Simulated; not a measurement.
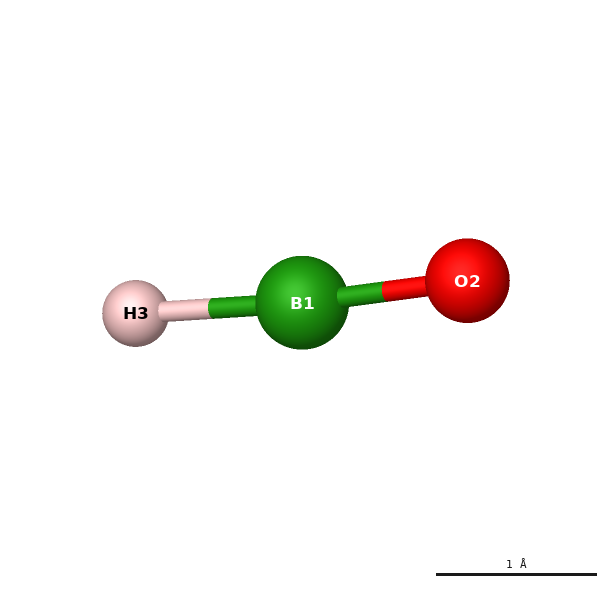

Simulated data, not a measurement (program: the program).

Atoms carry their numbers in the input. Geometry: atoms displaced at random (about 0.03 Å) from a stationary point of GFN2-xTB.

What are the angles O2–B1–H3?

```
   angle  degrees
O2–B1–H3    176.5
```

Timing: the CCSD(T)/def2-TZVPP run behind this (3 atoms in its input) took 1.5 s of wall time on 4 threads (processor not recorded). The program was a development build.
